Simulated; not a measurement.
# MgSe (001) on Rh(100): work function and capacitance, part 4 of 5

How does MgSe (001) on Rh(100) act as a gate dielectric or work-function layer?

Plane-wave DFT, PBE-D3(BJ), built-in PAW.

So far, work function, upper face (eV): step 2 (the bare metal) 5.08; step 3 (10 atoms, units 1) 3.81; step 6 (12 atoms, units 2) 3.94.

**8. Atoms held, 12 atoms, units 2, field -0.1 V/Å**

File input.yaml:

```yaml
crystal:
  lattice:
    - [3.86080303, 0.0, 0.0]
    - [0.0, 3.86080303, 0.0]
    - [0.0, 0.0, 29.109071636]
  atoms:
    - { symbol: Rh, position: [0.0, 0.5, 0.3091819661] }
    - { symbol: Rh, position: [0.5, 0.0, 0.3091819661] }
    - { symbol: Rh, position: [0.0, 0.0, 0.3736300496] }
    - { symbol: Rh, position: [0.5, 0.5, 0.3736300496] }
    - { symbol: Rh, position: [0.0, 0.5, 0.4384420217] }
    - { symbol: Rh, position: [0.5, 0.0, 0.4384420217] }
    - { symbol: Rh, position: [0.0, 0.0, 0.5027473486] }
    - { symbol: Rh, position: [0.5, 0.5, 0.4992111578] }
    - { symbol: Mg, position: [0.5, 0.5, 0.5922378254] }
    - { symbol: Se, position: [0.0, 0.0, 0.587296437] }
    - { symbol: Mg, position: [0.0, 0.0, 0.6774737342] }
    - { symbol: Se, position: [0.5, 0.5, 0.6863562344] }
kpoints:
  mp_grid: { grid: [10, 10, 1] }
hamiltonian:
  xc: pbe
  dispersion: d3bj
scf:
  occupations: { method: fermi_dirac, width: 0.1 }
  convergence: { dr2_threshold: 1.0e-10 }
efield:
  axis: 3
  dipole_correction: true
  ramp_position: 0.9577
  ramp_width: 0.0725
  amplitude: -0.1
output:
  write_potential: true
  write_density: true
  volumetric_format: npy
```

Launch:

```console
> dft run input.yaml --threads 4 --pin off --max-ram 12288MiB --backend cpu --events-out ev --progress --plain --runs-dir out
```

Numbers of over 12 decimals in the logs are rounded to 6 here.

Log:

```text
[...]
Crystal: 12 atoms, lattice volume = 433.894 Å³
Basis set: ecut = 420 eV, 8545 PW (Γ)
Bands: 113, of which v1, the nominal top of the filled ones, is band 94 counted from 1 (93 counted from 0)
Symmetry: 8 space group operations
[...]
k-points: 21 of 100
[...]
k-point 0: bands = [... 90 lower, 4.9607, 4.9607, 5.0910, 5.1926, 5.4080, 5.5188, 5.5188, 5.5877, ... 15 higher]
  k-point 1: bands = [... 90 lower, 4.8757, 4.8874, 5.0413, 5.1005, 5.3090, 5.3428, 5.4626, 5.5020, ... 15 higher]
  k-point 2: bands = [... 90 lower, 4.6164, 4.6197, 4.6979, 4.9216, 5.0033, 5.1064, 5.1400, 5.4270, ... 15 higher]
  k-point 20: bands = [... 90 lower, 4.5192, 4.5284, 4.6374, 4.7065, 5.2531, 5.2531, 5.2767, 5.3668, ... 15 higher]
[key lines of the parts left out:]
SCF converged after 15 iterations
Free energy (F): -66015.168666 eV
Fermi energy:    4.817488 eV
Dipole field:    D = -0.007561 V/Å  (p = -0.018131 e·Å, saw-weighted, corrected)
```

It took 56 s on 4 threads of Arm Neoverse V1, shared host; peak memory 1.9 GiB.

The dipole is -0.0181 e·Å.

**9. Response with the atoms held, 12 atoms, units 2**

This step: plane-wave DFT, PBE-D3(BJ), built-in PAW; a film on a metal in a field, atoms held.

The two fields give this film's response with the atoms held: the electronic part.

This step gave:

```yaml
equivalent_conductor_thickness_p_eps_0ae: 13.57 Å
distance_between_the_outer_atoms: 10.98 Å
vacuum_equivalent_thickness: -0.9270 Å
film_thickness: 5.345 Å
```

Local field over the applied field, running mean. From the potentials at -0.1 and 0.1 V/Å; running mean over 1.876 and then 2.73 Å. The local field over applied field by z:

```csv
z (Å),local field over applied field
6,0.880
8,0.297
10,-0.00274
12,-1.0e-4
14,0.00597
16,0.0505
18,0.0969
20,0.189
22,0.718
24,0.985
```

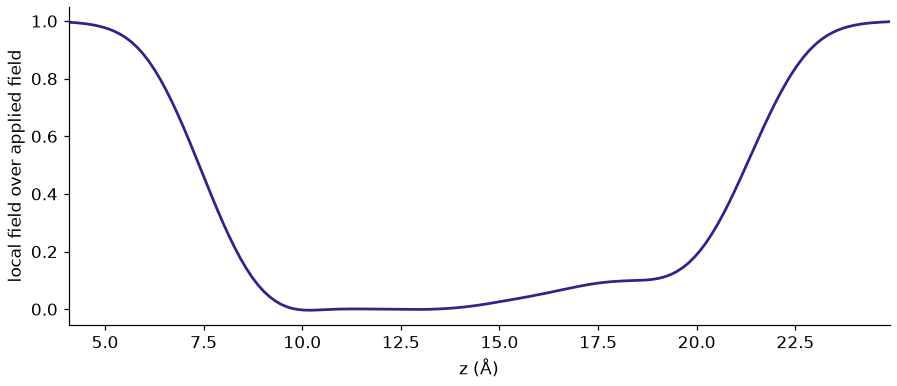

Local field over applied field, plotted against z.

The induced electron density oscillates, so the rows of the table below give means over windows of 2 Å about each position, cut where the curve ends. Its maxima inside the range that stand out by 2 % of the span (Å: e/Å³ per V/Å): 7.9: 0.00425, 9.0: 6.8e-4, 9.6: -2.8e-5, 11.1: 1.8e-4, 14.6: 2.6e-4, 16.9: 2.8e-4, 18.9: 8.5e-4. Its minima: 8.7: -0.00111, 9.3: -7.6e-4, 10.0: -1.9e-4, 14.3: -1.3e-4, 15.3: -6.9e-4, 17.9: -8.3e-4, 21.1: -0.00353.

Electrons, planar mean, per unit field. Induced electron density against z; means over each step:

```csv
z (Å),induced electron density (e/Å³ per V/Å)
6,6.2e-4
8,0.00220
10,-7.8e-5
12,4.7e-6
14,-4.2e-6
16,-1.4e-4
18,-1.5e-4
20,-6.8e-4
22,-0.00172
24,-6.9e-5
```

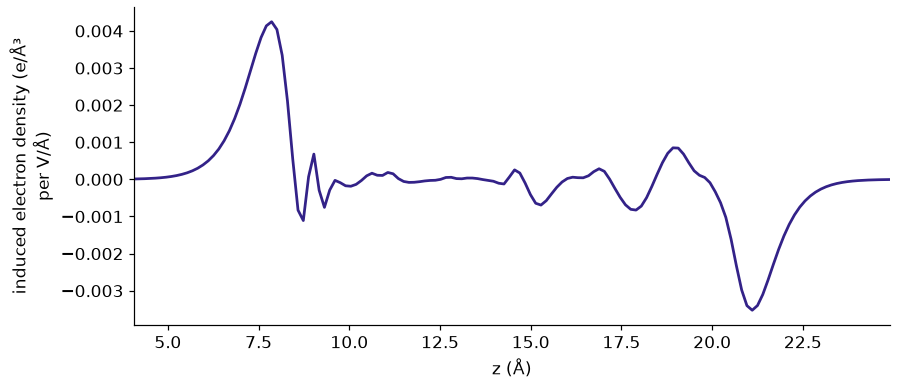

Induced electron density against z.

By hand: between -0.1 and 0.1 V/Å the dipole changes by 0.2235 e·Å, a slope of 1.118 e·Å²/V. A perfect conductor of thickness t has p = ε₀AEt, so t = 180.95 × 1.118 / 14.906 = 13.57 Å (e/ε₀ = 180.95 V·Å, A in Å²).

From the metal's top layer to the film's top atom it is 5.3 Å, gap included. Seen from far outside, the potential is that of a bare conductor whose surface lies 0.93 Å over the top atom: the vacuum-equivalent thickness, -0.93 Å.

**10. Film on the metal, relaxed, 14 atoms, units 3**

This step: plane-wave DFT, PBE-D3(BJ), built-in PAW.

System of this step: 3 units of MgSe (001) on Rh(100). The cell holds 14 atoms: 8 Rh, 3 Mg and 3 Se. Its edges and angles: a = 3.861 Å, b = 3.861 Å, c = 31.839 Å, α = 90.0°, β = 90.0°, γ = 90.0°. Regions: metal, 8 atoms (8 Rh); film, 6 atoms (3 Mg and 3 Se). Vacuum lies along c.

The next thickness, treated alike, to see whether the work function has settled and what the added layers screen.

File input.yaml:

```yaml
crystal:
  lattice:
    - [3.86080303, 0.0, 0.0]
    - [0.0, 3.86080303, 0.0]
    - [0.0, 0.0, 31.839071636]
  atoms:
    - { symbol: Rh, position: [0.0, 0.5, 0.2826715585] }
    - { symbol: Rh, position: [0.5, 0.0, 0.2826715585] }
    - { symbol: Rh, position: [0.0, 0.0, 0.3415936244] }
    - { symbol: Rh, position: [0.5, 0.5, 0.3415936244] }
    - { symbol: Rh, position: [0.0, 0.5, 0.4005156904] }
    - { symbol: Rh, position: [0.5, 0.0, 0.4005156904] }
    - { symbol: Rh, position: [0.0, 0.0, 0.4594377563] }
    - { symbol: Rh, position: [0.5, 0.5, 0.4594377563] }
    - { symbol: Mg, position: [0.5, 0.5, 0.5458410294] }
    - { symbol: Se, position: [0.0, 0.0, 0.5458410294] }
    - { symbol: Mg, position: [0.0, 0.0, 0.6315847354] }
    - { symbol: Se, position: [0.5, 0.5, 0.6315847354] }
    - { symbol: Mg, position: [0.5, 0.5, 0.7173284415] }
    - { symbol: Se, position: [0.0, 0.0, 0.7173284415] }
kpoints:
  mp_grid: { grid: [10, 10, 1] }
hamiltonian:
  xc: pbe
  dispersion: d3bj
scf:
  occupations: { method: fermi_dirac, width: 0.1 }
  convergence: { dr2_threshold: 1.0e-09 }
efield:
  axis: 3
  dipole_correction: true
  ramp_position: 0.97
  ramp_width: 0.06
relax:
  f_tol: 0.01
  max_steps: 90
  constraints: [{ sites: [0, 1, 2, 3] }]
output:
  write_potential: true
  write_density: true
  volumetric_format: npy
```

Log:

```text
[...]
Crystal: 14 atoms, lattice volume = 474.587 Å³
Basis set: ecut = 420 eV, 9339 PW (Γ), exchange–correlation on 54×54×432 points (8 copies of the dense FFT grid, shifted against one another)
Bands: 129, of which v1, the nominal top of the filled ones, is band 107 counted from 1 (106 counted from 0)
Symmetry: 8 space group operations
[...]
- { symbol: Rh, position: [0.5, 0.5, 0.455654] }
    - { symbol: Mg, position: [0.5, 0.5, 0.537791] }
    - { symbol: Se, position: [-1.1009662103104241e-17, 0.0, 0.538970] }
    - { symbol: Mg, position: [-6.40899108263587e-18, 0.0, 0.627585] }
    - { symbol: Se, position: [0.5, 0.5, 0.622890] }
    - { symbol: Mg, position: [0.5, 0.5, 0.704740] }
    - { symbol: Se, position: [-6.528988917563622e-18, 0.0, 0.713254] }
[key lines of the parts left out:]
SCF converged after 8 iterations
Free energy (F): -73411.299831 eV
Fermi energy:    5.197638 eV
Dipole field:    D = 0.038912 V/Å  (p = 0.102055 e·Å, saw-weighted, corrected)
Work function:   Φ+ = 3.8334 eV   Φ− = 5.0724 eV
```

Wall time 3.7 min (4 threads); peak memory 2 GiB.

Step by step:

```
step  energy less that of the first step (eV)  largest force component (eV/Å)
   1                                   0.0000                          0.8719
   2                                  -0.2521                          0.2610
   3                                  -0.2983                          0.0610
   4                                  -0.2991                          0.0113
   5                                  -0.2991                          0.0014
```

Forces are held to the 8 operations that the run works with; a distortion that breaks them can't arise in this run.

The atoms that moved most (Å):

```
atom     dx     dy      dz  length
Mg13  0.000  0.000  -0.401   0.401
Se12  0.000  0.000  -0.277   0.277
 Mg9  0.000  0.000  -0.256   0.256
Se10  0.000  0.000  -0.219   0.219
Se14  0.000  0.000  -0.130   0.130
Mg11  0.000  0.000  -0.127   0.127
 Rh8  0.000  0.000  -0.120   0.120
 Rh7  0.000  0.000   0.038   0.038
```

The relaxation took 5 steps and lowered the energy by 0.30 eV; the largest force on the free atoms ends at 0.0014 eV/Å.

The work function is now 3.83 eV, -1.24 eV from the bare metal.

**11. Atoms held, 14 atoms, units 3, field 0.1 V/Å**

File input.yaml:

```yaml
crystal:
  lattice:
    - [3.86080303, 0.0, 0.0]
    - [0.0, 3.86080303, 0.0]
    - [0.0, 0.0, 31.839071636]
  atoms:
    - { symbol: Rh, position: [0.0, 0.5, 0.2826715585] }
    - { symbol: Rh, position: [0.5, 0.0, 0.2826715585] }
    - { symbol: Rh, position: [0.0, 0.0, 0.3415936244] }
    - { symbol: Rh, position: [0.5, 0.5, 0.3415936244] }
    - { symbol: Rh, position: [0.0, 0.5, 0.400880892] }
    - { symbol: Rh, position: [0.5, 0.0, 0.400880892] }
    - { symbol: Rh, position: [0.0, 0.0, 0.4606351754] }
    - { symbol: Rh, position: [0.5, 0.5, 0.4556544936] }
    - { symbol: Mg, position: [0.5, 0.5, 0.5377911522] }
    - { symbol: Se, position: [0.0, 0.0, 0.5389696653] }
    - { symbol: Mg, position: [0.0, 0.0, 0.6275847479] }
    - { symbol: Se, position: [0.5, 0.5, 0.6228900708] }
    - { symbol: Mg, position: [0.5, 0.5, 0.704740223] }
    - { symbol: Se, position: [0.0, 0.0, 0.7132535608] }
kpoints:
  mp_grid: { grid: [10, 10, 1] }
hamiltonian:
  xc: pbe
  dispersion: d3bj
scf:
  occupations: { method: fermi_dirac, width: 0.1 }
  convergence: { dr2_threshold: 1.0e-10 }
efield:
  axis: 3
  dipole_correction: true
  ramp_position: 0.9614
  ramp_width: 0.0663
  amplitude: 0.1
output:
  write_potential: true
  write_density: true
  volumetric_format: npy
```

Log:

```text
[...]
Crystal: 14 atoms, lattice volume = 474.587 Å³
Basis set: ecut = 420 eV, 9339 PW (Γ)
Bands: 129, of which v1, the nominal top of the filled ones, is band 107 counted from 1 (106 counted from 0)
Symmetry: 8 space group operations
[...]
k-points: 21 of 100
[...]
k-point 0: bands = [... 103 lower, 5.3011, 5.3011, 5.4085, 5.5457, 5.7512, 5.8532, 5.8532, 5.9292, ... 18 higher]
  k-point 1: bands = [... 103 lower, 5.2213, 5.2289, 5.3714, 5.4462, 5.6535, 5.6832, 5.8068, 5.8385, ... 18 higher]
  k-point 2: bands = [... 103 lower, 4.9679, 4.9702, 5.0451, 5.2547, 5.3446, 5.4496, 5.4810, 5.7491, ... 18 higher]
  k-point 20: bands = [... 103 lower, 4.8894, 4.8894, 4.9960, 5.1254, 5.5838, 5.5838, 5.6028, 5.7262, ... 18 higher]
[key lines of the parts left out:]
SCF converged after 16 iterations
Free energy (F): -73411.316646 eV
Fermi energy:    5.156007 eV
Dipole field:    D = 0.088774 V/Å  (p = 0.232831 e·Å, saw-weighted, corrected)
```

It took 79 s on 4 threads; peak memory 2.3 GiB.

The dipole is 0.233 e·Å.

**12. Single point, 14 atoms, units 3, field -0.1 V/Å**

Changes to input.yaml since step 11:

```diff
@@ -33,3 +33,3 @@
   ramp_width: 0.0663
-  amplitude: 0.1
+  amplitude: -0.1
 output:
```

Log:

```text
[...]
Crystal: 14 atoms, lattice volume = 474.587 Å³
Basis set: ecut = 420 eV, 9339 PW (Γ)
Bands: 129, of which v1, the nominal top of the filled ones, is band 107 counted from 1 (106 counted from 0)
Symmetry: 8 space group operations
[...]
k-points: 21 of 100
[...]
k-point 0: bands = [... 103 lower, 5.3678, 5.3678, 5.4778, 5.6143, 5.8194, 5.9215, 5.9215, 5.9977, ... 18 higher]
  k-point 1: bands = [... 103 lower, 5.2887, 5.2954, 5.4394, 5.5133, 5.7233, 5.7514, 5.8791, 5.9067, ... 18 higher]
  k-point 2: bands = [... 103 lower, 5.0345, 5.0399, 5.1118, 5.3239, 5.4122, 5.5194, 5.5491, 5.8174, ... 18 higher]
  k-point 20: bands = [... 103 lower, 4.9570, 4.9570, 5.0645, 5.1871, 5.6521, 5.6521, 5.6710, 5.6819, ... 18 higher]
[key lines of the parts left out:]
SCF converged after 17 iterations
Free energy (F): -73411.296240 eV
Fermi energy:    5.224317 eV
Dipole field:    D = -0.010989 V/Å  (p = -0.028821 e·Å, saw-weighted, corrected)
```

It took 82 s on 4 threads; peak memory 2.3 GiB; 5.3 min of CPU time.

The dipole is -0.0288 e·Å.

**13. Response with the atoms held, 14 atoms, units 3**

This step: plane-wave DFT, PBE-D3(BJ), built-in PAW; a film on a metal in a field, atoms held.

Numbers from this step:

- equivalent conductor thickness p/(ε₀AE): 15.88 Å
- distance between the outer atoms: 13.71 Å
- vacuum-equivalent thickness: -0.5105 Å
- film thickness: 8.043 Å

Local field over the applied field, running mean. From the potentials at -0.1 and 0.1 V/Å; running mean over 1.876 and then 2.73 Å. Local field over applied field against z:

```csv
z (Å),local field over applied field
5,0.976
6,0.880
7,0.628
8,0.297
9,0.0653
10,-0.00269
11,3.3e-4
12,-2.7e-4
13,-0.00110
14,0.00633
15,0.0259
16,0.0501
17,0.0813
18,0.111
19,0.127
20,0.133
21,0.129
22,0.135
23,0.247
24,0.507
25,0.789
26,0.948
27,0.992
```

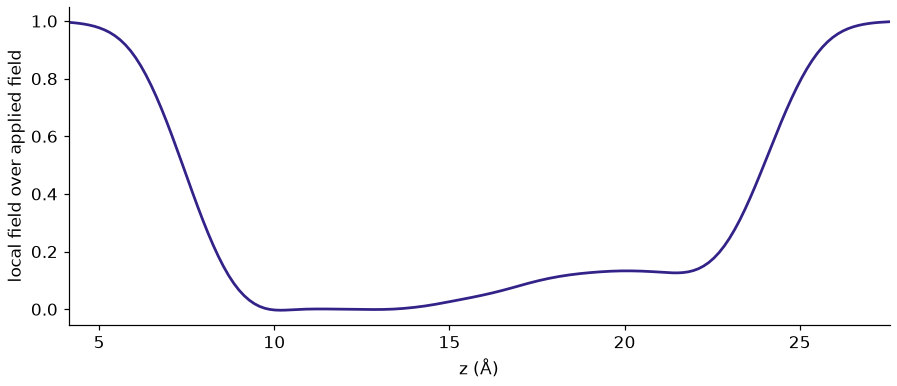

Local field over applied field, plotted against z.

The induced electron density oscillates, so the rows of the table below give means over windows of 1 Å about each position, cut where the curve ends. Its maxima inside the range that stand out by 2 % of the span (Å: e/Å³ per V/Å): 7.8: 0.00424, 9.0: 7.2e-4, 11.1: 1.8e-4, 12.7: 8.5e-5, 14.6: 3.0e-4, 17.0: 1.8e-4, 19.0: 6.5e-4, 21.7: 9.1e-4. Its minima: 8.7: -0.0012, 9.3: -7.8e-4, 11.8: -8.4e-5, 14.2: -1.5e-4, 15.2: -7.6e-4, 18.0: -8.8e-4, 20.5: -7.1e-4, 23.9: -0.00354.

Electrons, planar mean, per unit field. Induced electron density against z; means over each step:

```
z (Å)  induced electron density (e/Å³ per V/Å)
    5                                   7.5e-5
    6                                   4.6e-4
    7                                  0.00215
    8                                  0.00316
    9                                  -3.0e-4
   10                                  -1.0e-4
   11                                   1.1e-4
   12                                  -5.7e-5
   13                                   3.8e-5
   14                                  -3.8e-5
   15                                  -3.1e-4
   16                                  -2.1e-5
   17                                  -2.7e-5
   18                                  -6.4e-4
   19                                   4.7e-4
   20                                  -2.1e-4
   21                                  -1.7e-4
   22                                   5.9e-4
   23                                  -9.2e-4
   24                                 -0.00304
   25                                 -0.00104
   26                                  -1.7e-4
   27                                  -2.2e-5
```

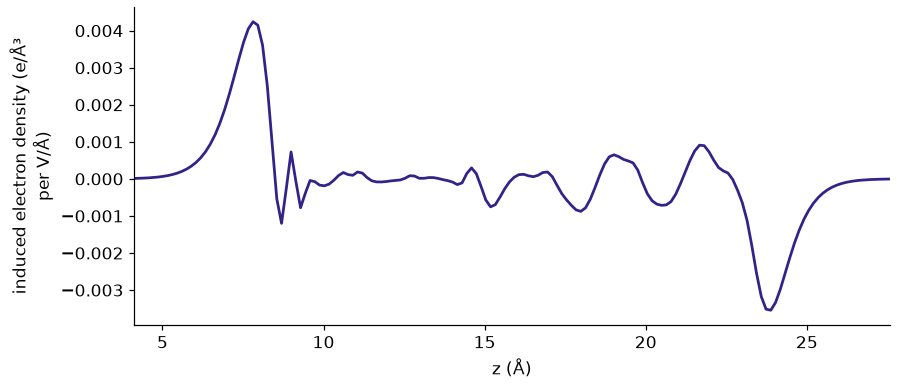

Induced electron density, plotted against z.

From the metal's top layer to the film's top atom it is 8.0 Å, gap included. Seen from far outside, the potential is that of a bare conductor whose surface lies 0.51 Å over the top atom: the vacuum-equivalent thickness, -0.51 Å.

(Continued in part 5 of 5.)

[Logs are printed without paths, hosts, clocks, repeated set-up lines and the standing remarks that a program may print on its own settings, such as how far it seeks lower states.]

[Hosts, paths, dates, database ids (printed as entryN), source tags and the programs' standing remarks are cut or masked in the printed files.]

[Maps of the electrostatic potential energy from the program leave out the sawtooth potential of an applied field or a dipole correction, so their vacuum need not be flat; planar profiles and work functions include it.]
